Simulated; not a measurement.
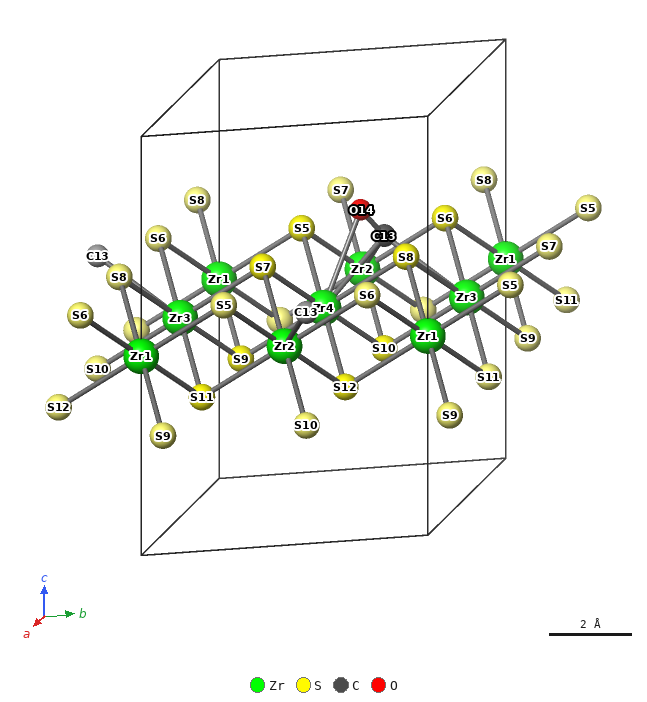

*The structure as given in the input (ball-and-stick view of the cell of the calculation, with the vacuum cut short, seen slightly off an axis; neighbours outside the cell are drawn fainter; atoms are numbered from 1 in the order of the input). An atom can appear more than once, as a periodic image.*

## Single-point calculation of Zr4CS8O

Zr4CS8O (slab, 14 atoms in the cell), computed with DFT PBE+D3(BJ), scalar-relativistic, plane waves, PAW, PAW set soft_1, no spin polarisation.

Figures and captions count atoms from 1; the log counts them from 0 in places.

The input:
```yaml
crystal:
  lattice:
    - [7.2984881183, 0.0, 0.0]
    - [-3.6492440591, 6.3206761196, 0.0]
    - [0.0, 0.0, 20.9173080642]
  atoms:
    - { symbol: Zr, position: [0.0, 0.0, 0.2609635052] }
    - { symbol: Zr, position: [0.0, 0.5, 0.2609635052] }
    - { symbol: Zr, position: [0.5, 0.0, 0.2609635052] }
    - { symbol: Zr, position: [0.5, 0.5, 0.2609635052] }
    - { symbol: S, position: [0.1666666667, 0.3333333333, 0.3306978146] }
    - { symbol: S, position: [0.1666666667, 0.8333333333, 0.3306978146] }
    - { symbol: S, position: [0.6666666667, 0.3333333333, 0.3306978146] }
    - { symbol: S, position: [0.6666666667, 0.8333333333, 0.3306978146] }
    - { symbol: S, position: [0.3333333333, 0.1666666667, 0.1912291958] }
    - { symbol: S, position: [0.3333333333, 0.6666666667, 0.1912291958] }
    - { symbol: S, position: [0.8333333333, 0.1666666667, 0.1912291958] }
    - { symbol: S, position: [0.8333333333, 0.6666666667, 0.1912291958] }
    - { symbol: C, position: [0.3333333333, 0.6666666667, 0.3292635956] }
    - { symbol: O, position: [0.3982191027, 0.6017808973, 0.3684772394] }
basis:
  ecutwfc: 420
kpoints:
  mp_grid: { grid: [6, 6, 1] }
hamiltonian:
  xc: pbe
  pseudopotentials: { kind: paw, paw: { folder: soft_1 } }
  dispersion: d3bj
scf:
  occupations: { method: gaussian, width: 0.05 }
output:
  forces: true
  eigenvalues: true
efield:
  axis: 3
  dipole_correction: true
  ramp_width: 0.04
```

Command:
```bash
dft run input.yaml --threads 2 --pin off --max-ram 6144MiB --backend cpu --events-out ev --progress --plain --runs-dir out
```

Log:
```
Engine: dft, aarch64-unknown-linux-gnu
Pseudopotentials: kind: paw
Pseudopotential: Zr, paw, valence charge 12, recommended cutoff 420 eV (normal), [file]
Pseudopotential: S, paw, valence charge 6, recommended cutoff 420 eV (normal), [file]
Pseudopotential: C, paw, valence charge 4, recommended cutoff 420 eV (normal), [file]
Pseudopotential: O, paw, valence charge 6, recommended cutoff 420 eV (normal), [file]
Functional definition: PBE
  parameter kappa = 0.804
  parameter beta = 0.06672455060314922
  exchange = pbe_x(kappa = kappa, mu = beta*pi^2/3)
  correlation = pbe_c(beta = beta)
Crystal: 14 atoms, lattice volume = 964.944 Å³
Basis set: ecut = 420 eV, 18873 PW (Γ), exchange–correlation on 100×100×288 points (8 copies of the dense FFT grid, shifted against one another)
Bands: 67, of which v1, the nominal top of the filled ones, is band 53 counted from 1 (52 counted from 0)
Symmetry: 2 space group operations
Space group: Cm (ITA 8), of the structure as read, at distance tolerance 9.9e-5 Å
k-points: 13 of 36 (time reversal used)
Non-local potential: Zr, projectors of the file, l = 0: 3, l = 1: 2, l = 2: 2, l = 3: 1
Non-local potential: S, projectors of the file, l = 0: 2, l = 1: 2, l = 2: 1
Non-local potential: C, projectors of the file, l = 0: 2, l = 1: 2, l = 2: 1
Non-local potential: O, projectors of the file, l = 0: 2, l = 1: 2, l = 2: 1
PAW form: soft (Blöchl's): semilocal exchange-correlation on the pseudo side does not see the compensation charge
PAW one-centre angular grid: Zr, 590 points (default); XC on 64 Gauss nodes
PAW one-centre angular grid: S, 110 points (default); XC on 64 Gauss nodes
PAW one-centre angular grid: C, 110 points (default); XC on 64 Gauss nodes
PAW one-centre angular grid: O, 110 points (default); XC on 64 Gauss nodes
Initial density: superposition of atomic densities (neutral atoms: chi_scale 0, normalization atom)
Initial wavefunctions: pseudopotential atomic-orbital guess
Functional: x = pbe(κ = 0.804, μ = 0.2195149727645171), c = pbe(β = 0.06672455060314922)
SCF iter   1: F=—  HF=-24786.913691 eV  |F-HF|=—  |Δ(HF+E_count)|=         —  Δρ=3.45e-2  dr2=1.44e1  ethr=3.10e-3  p=0.000 e·Å  D=7.08e-8 V/Å  ΔV_dip=-0.00 eV  dr2_dipole=2.66e-2  V_vac-E_F(+/−)=7.01/7.01 eV  ⟨swp⟩=7.6  Hψ=4223  notcnv=0  defer=13
efield: sawtooth ramp at fractional position 0.7599 (placed from the atoms, in the widest stretch of the axis that holds none; the zero of the levels goes with the place), width 0.0400; the density the first Hamiltonian is built on has a dipole p = 0.000 e·Å; the dipole correction subtracts the counter field D = 7.08e-8 V/Å, which shifts the + side's vacuum level by -0.00 eV against the − side's; the planar-averaged density in the ramp window peaks in size at 1.2e-7 e/Å³
preconditioner: auto → Resta (q_TF=auto, 1.888 Å⁻¹)  ε∞=2.5  [insulator: Δε(μ)=0.531 eV  Ē_g=8.420 eV  σ=0.050 eV  W_gap=1.00  n_scr=108 (ndim 8)  ℏωp=10.1 eV  f_vac=0.672  D(μ)=0.00/eV (n_scr^D=0)  ε∞_Penn≈2.5  vacuum switching on, ρ_ref=5.1e-3 e/Å³]
SCF iter   2: F=—  HF=-24783.757125 eV  |F-HF|=—  |Δ(HF+E_count)|=    3.16e0  Δρ=1.93e-2  dr2=5.69e0  ethr=3.10e-3  p=0.111 e·Å  D=2.08e-2 V/Å  ΔV_dip=-0.44 eV  dr2_dipole=3.95e-2  V_vac-E_F(+/−)=5.87/6.31 eV  ⟨swp⟩=4.0  Hψ=2154  notcnv=0  defer=119
preconditioner: auto → LDOS  [insulator: Δε(μ)=0.088 eV  Ē_g=7.630 eV  σ=0.050 eV  W_gap=0.78  n_scr=108 (ndim 8)  ℏωp=10.1 eV  f_vac=0.674  D(μ)=1.47/eV (n_scr^D=2)  ε∞_Penn≈2.8  β→1.0]
SCF iter   3: F=—  HF=-24783.171812 eV  |F-HF|=—  |Δ(HF+E_count)|=   5.85e-1  Δρ=6.77e-3  dr2=9.97e-1  ethr=3.10e-3  p=0.124 e·Å  D=2.33e-2 V/Å  ΔV_dip=-0.49 eV  dr2_dipole=3.30e-3  V_vac-E_F(+/−)=4.93/5.42 eV  ⟨swp⟩=3.2  Hψ=1491  notcnv=0  defer=106
SCF iter   4: F=—  HF=-24783.002987 eV  |F-HF|=—  |Δ(HF+E_count)|=   1.69e-1  Δρ=2.70e-3  dr2=1.25e-1  ethr=9.40e-4  p=0.174 e·Å  D=3.26e-2 V/Å  ΔV_dip=-0.68 eV  dr2_dipole=4.82e-3  V_vac-E_F(+/−)=5.22/5.90 eV  ⟨swp⟩=3.0  Hψ=1482  notcnv=0  defer=109
SCF iter   5: F=—  HF=-24782.996839 eV  |F-HF|=—  |Δ(HF+E_count)|=   6.15e-3  Δρ=1.08e-3  dr2=2.80e-2  ethr=1.18e-4  p=0.135 e·Å  D=2.53e-2 V/Å  ΔV_dip=-0.53 eV  dr2_dipole=3.00e-3  V_vac-E_F(+/−)=5.16/5.69 eV  ⟨swp⟩=2.8  Hψ=1323  notcnv=0  defer=109
SCF iter   6: F=—  HF=-24782.994726 eV  |F-HF|=—  |Δ(HF+E_count)|=   2.11e-3  Δρ=3.28e-4  dr2=1.21e-3  ethr=2.64e-5  p=0.154 e·Å  D=2.89e-2 V/Å  ΔV_dip=-0.60 eV  dr2_dipole=8.85e-6  V_vac-E_F(+/−)=5.11/5.71 eV  ⟨swp⟩=2.0  Hψ=1048  notcnv=0  defer=109
SCF iter   7: F=—  HF=-24782.995115 eV  |F-HF|=—  |Δ(HF+E_count)|=   3.89e-4  Δρ=1.56e-4  dr2=4.10e-4  ethr=1.14e-6  p=0.151 e·Å  D=2.82e-2 V/Å  ΔV_dip=-0.59 eV  dr2_dipole=4.91e-5  V_vac-E_F(+/−)=5.12/5.71 eV  ⟨swp⟩=3.8  Hψ=1746  notcnv=0  defer=109
SCF iter   8: F=—  HF=-24782.995270 eV  |F-HF|=—  |Δ(HF+E_count)|=   1.55e-4  Δρ=5.07e-5  dr2=2.62e-5  ethr=3.87e-7  p=0.153 e·Å  D=2.86e-2 V/Å  ΔV_dip=-0.60 eV  dr2_dipole=1.22e-10  V_vac-E_F(+/−)=5.11/5.71 eV  ⟨swp⟩=2.0  Hψ=1047  notcnv=0  defer=109
SCF iter   9: F=—  HF=-24782.995162 eV  |F-HF|=—  |Δ(HF+E_count)|=   1.08e-4  Δρ=1.44e-5  dr2=3.12e-6  ethr=2.47e-8  p=0.152 e·Å  D=2.86e-2 V/Å  ΔV_dip=-0.60 eV  dr2_dipole=3.84e-8  V_vac-E_F(+/−)=5.11/5.71 eV  ⟨swp⟩=2.0  Hψ=1352  notcnv=0  defer=109
SCF iter  10: F=—  HF=-24782.995167 eV  |F-HF|=—  |Δ(HF+E_count)|=   5.09e-6  Δρ=5.52e-6  dr2=2.60e-7  ethr=2.94e-9  p=0.153 e·Å  D=2.86e-2 V/Å  ΔV_dip=-0.60 eV  dr2_dipole=2.08e-8  V_vac-E_F(+/−)=5.11/5.71 eV  ⟨swp⟩=2.6  Hψ=1483  notcnv=0  defer=109
SCF iter  11: F=-24782.995169 eV  HF=-24782.995168 eV  |F-HF|=3.23e-7  |Δ(HF+E_count)|=   1.31e-6  Δρ=1.79e-6  dr2=2.56e-8  ethr=9.43e-11  p=0.153 e·Å  D=2.86e-2 V/Å  ΔV_dip=-0.60 eV  dr2_dipole=3.75e-11  V_vac-E_F(+/−)=5.11/5.71 eV  ⟨swp⟩=17.8  Hψ=5321  notcnv=0
SCF 1 converged in 11 iterations: F = -24782.995169 eV  dr2 = 2.56e-8
  greatest PAW one-centre occupation: 0.997 electrons in one spin orbital (limit 2), on the Zr atom at site 0 (counted from 0), in its partial waves of l = 0
```

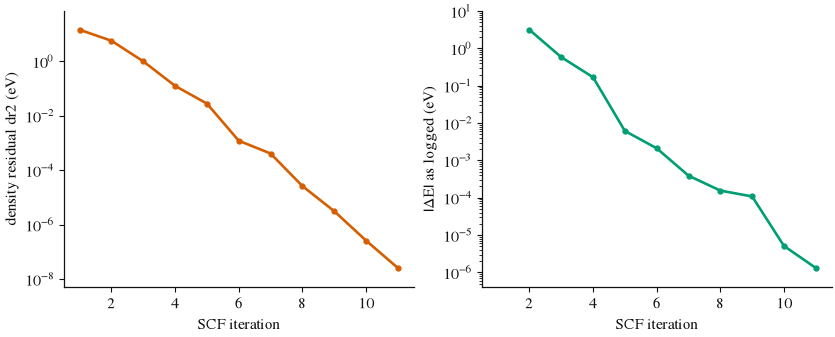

*Convergence of the self-consistent field: density residual dr2 and size of the energy change against the SCF iteration.*

The residual falls at every step.

```
SCF converged after 11 iterations
Free energy (F): -24782.995169 eV
Harris-Foulkes:  -24782.995168 eV  (|F-HF|=3.23e-7)
Internal energy: -24782.995151 eV  (E = F + TS)
E sigma→0 (E₀):  -24782.995160 eV
Entropy (-TS):   -0.000018 eV (-0.001 meV/atom)
Fermi energy:    -1.441000 eV
Dipole field:    D = 0.028612 V/Å  (p = 0.152577 e·Å, saw-weighted, corrected)
Work function:   Φ+ = 5.1116 eV   Φ− = 5.7101 eV
Levels:          The Fermi level and band energies are counted from a zero that moves with the ramp; work functions are not
--- Per-component energies (eV) ---
  E_band       = -1680.290533
  E_kinetic    = 2379.318319
  E_local      = -52865.985600  (includes V_loc(G=0)·N_el)
  E_nonlocal   = 648.918381
  E_hartree    = 25105.481745
  E_xc         = -1454.336497
  E_vxc        = -1549.202160  (∫ρ·V_xc dr)
  E_paw        = -16985.901556  (= ΣΔE_a)
  E_vpaw       = -504.954712  (= ΣTr[D̂ρ^β])
  E_aug_tail   = 0.000699  (compensation charges beyond the density's cutoff)
  E_efield     = 0.002183  (sawtooth field / dipole correction)
  E_vefield    = 0.653140  (∫n·V_field dr)
  E_ewald      = 18392.782049
  E_disp       = -3.274873  (pairwise vdW)
  E_smearing   = -0.000018  (= −TS)
  E_closure    = 0.000000  (closes the sum)
  Σ components = -24782.995169   (vs F -24782.995169, Δ=0.00e0)
--- Forces (eV/Å), atoms counted from 1 ---
  atom   1  Zr    -0.41121208     0.23741341    -0.81215494
  atom   2  Zr     0.84385545    -0.58026134    -0.25777186
  atom   3  Zr     0.92444878    -0.44066959    -0.25777186
  atom   4  Zr    -0.20806293     0.12012519    -0.67840118
  atom   5  S     -2.47916442    -5.51904343    -0.98668588
  atom   6  S     -1.06111513     0.61263511     1.53013907
  atom   7  S     -0.08670779     0.05006077     0.25985376
  atom   8  S      3.54004961     4.90654108    -0.98668588
  atom   9  S      0.00017672     0.08137871     0.03170899
  atom  10  S      0.05787494    -0.03341411    -1.07375306
  atom  11  S     -0.06670407     0.03851161    -0.14090838
  atom  12  S     -0.07038767    -0.04084240     0.03170899
  atom  13  C     -4.89591702     2.82665901    -6.64817413
  atom  14  O      3.91285651    -2.25908876     9.98890994
  max |Σ_I F_I| component: 1.36e-5 eV/Å
--- Band table (eV; the first three rows and the last of 13) ---
  k-point 0: bands = ["-51.2384", "-50.9434", "-50.9323", "-50.8509", "-29.5041", "-29.3360", "-29.2839", "-29.1443", "-29.0390", "-29.0234", "-29.0070", "-28.9977", "-28.9444", "-28.8872", "-28.8844", "-28.8412", "-26.8870", "-15.7651", "-15.4303", "-14.7115", "-13.9674", "-13.7216", "-13.6037", "-13.4255", "-13.3759", "-11.8649", "-9.9691", "-9.8331", "-8.9177", "-6.9517", "-6.5089", "-6.2544", "-5.7229", "-5.3764", "-5.2788", "-5.2382", "-4.9716", "-4.9454", "-4.8676", "-4.7435", "-4.7033", "-4.2353", "-4.1939", "-3.9236", "-3.7083", "-3.6090", "-3.4572", "-3.3280", "-3.0993", "-2.8299", "-2.6347", "-2.5564", "-1.8704", "-1.2911", "-1.0738", "-0.8757", "-0.8143", "-0.1501", "0.2810", "0.7879", "0.8495", "1.1680", "1.3770", "1.4822", "1.6065", "1.7390", "2.3889"]
  k-point 1: bands = ["-51.2384", "-50.9426", "-50.9331", "-50.8509", "-29.5003", "-29.3270", "-29.2794", "-29.1307", "-29.0384", "-29.0255", "-29.0089", "-29.0004", "-28.9540", "-28.8994", "-28.8851", "-28.8464", "-26.8866", "-15.7840", "-15.3853", "-14.6694", "-13.9562", "-13.7327", "-13.6252", "-13.4459", "-13.4183", "-11.8573", "-9.9801", "-9.8616", "-8.8760", "-6.8256", "-6.4055", "-6.1645", "-5.7122", "-5.4825", "-5.3429", "-5.2726", "-5.1579", "-4.9563", "-4.8565", "-4.6444", "-4.5563", "-4.3506", "-4.2465", "-4.0076", "-3.7123", "-3.5960", "-3.5462", "-3.2661", "-3.1665", "-2.9333", "-2.7970", "-2.4735", "-1.8357", "-1.3200", "-0.9515", "-0.7811", "-0.6244", "0.0349", "0.3105", "0.7543", "0.8108", "1.0864", "1.2358", "1.3991", "1.5254", "1.6997", "2.3310"]
  k-point 2: bands = ["-51.2383", "-50.9406", "-50.9350", "-50.8511", "-29.4930", "-29.3080", "-29.2682", "-29.0949", "-29.0492", "-29.0268", "-29.0079", "-28.9990", "-28.9812", "-28.9327", "-28.8862", "-28.8544", "-26.8857", "-15.8106", "-15.3082", "-14.5615", "-13.9464", "-13.7594", "-13.6762", "-13.5060", "-13.4810", "-11.8420", "-10.0251", "-9.8827", "-8.8053", "-6.5395", "-6.1617", "-5.9628", "-5.7481", "-5.5922", "-5.5144", "-5.2656", "-5.1490", "-5.0146", "-4.8613", "-4.7296", "-4.5351", "-4.4512", "-4.3500", "-4.0698", "-3.9719", "-3.7907", "-3.6073", "-3.5149", "-3.1776", "-2.9683", "-2.8346", "-2.2454", "-1.7217", "-1.1701", "-0.8734", "-0.3682", "-0.2405", "0.0789", "0.4006", "0.6639", "0.7355", "0.8166", "1.0064", "1.2108", "1.4514", "1.7749", "2.1642"]
  k-point 12: bands = ["-51.2382", "-50.9430", "-50.9323", "-50.8514", "-29.4789", "-29.3140", "-29.2474", "-29.1359", "-29.0395", "-29.0176", "-29.0012", "-28.9962", "-28.9434", "-28.9302", "-28.9200", "-28.8808", "-26.8843", "-15.7442", "-15.2972", "-14.6211", "-13.9808", "-13.7513", "-13.6357", "-13.6096", "-13.4756", "-11.8079", "-10.0193", "-9.8275", "-8.7401", "-6.1105", "-6.0134", "-5.9377", "-5.7510", "-5.6838", "-5.6142", "-5.3734", "-5.2253", "-4.9857", "-4.8292", "-4.7544", "-4.6818", "-4.6098", "-4.3744", "-4.3652", "-4.2595", "-3.9593", "-3.7953", "-3.1973", "-3.1666", "-3.0010", "-2.8906", "-1.8467", "-1.8126", "-0.7819", "-0.5325", "-0.5241", "-0.1911", "0.0682", "0.3557", "0.5384", "0.5685", "0.8315", "0.9429", "1.2553", "1.2747", "1.9014", "2.1876"]
```

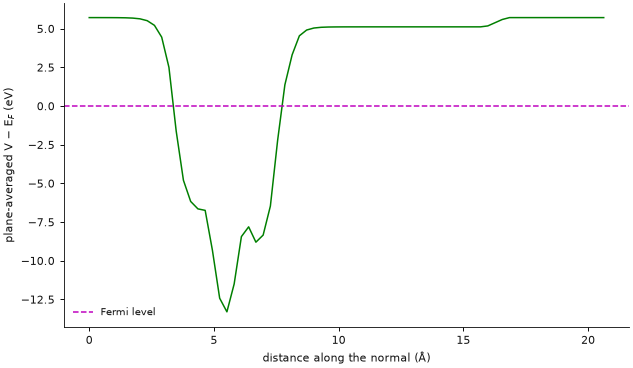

*Plane average of the electrostatic potential energy of an electron across the cell, from the Fermi level.*

The vacuum level lies 5.11 eV above the Fermi level on the upper side and 5.71 eV on the lower.

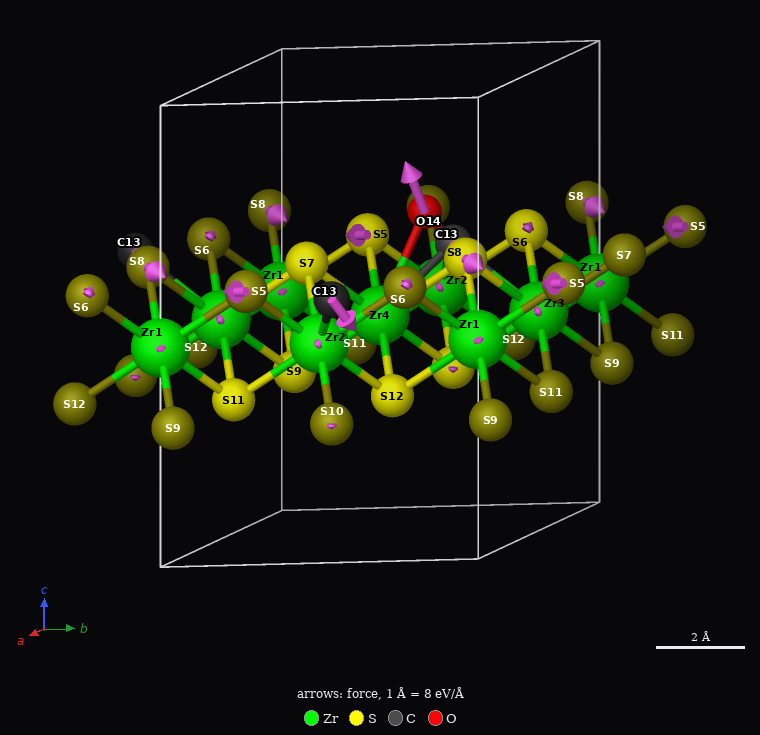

*Forces on the atoms as pink arrows (ball-and-stick view of the cell of the calculation, with the vacuum cut short, seen slightly off an axis; neighbours outside the cell are drawn fainter; atoms are numbered from 1 in the order of the input); the smallest are left out.*

The largest act on O14 (10.96 eV/Å); C13 (8.73 eV/Å); S5, S8 (6.13 eV/Å). The geometry is not a stationary point of this energy.

Results in brief:

```tsv
quantity	value
outcome	converged
electrons treated	106
free energy	−24782.9952 eV
work function, top face	5.11 eV
work function, bottom face	5.71 eV
Fermi energy	−1.441 eV
gap on the k-point mesh	0.24 eV
work function (upper face)	5.11 eV
largest force (length of the vector)	10.963 eV/Å
hardware	2 threads of Arm Neoverse N1, 98 GiB of memory available, shared host
wall time	99 s (CPU time 3.2 min)
peak memory	1.4 GiB
```
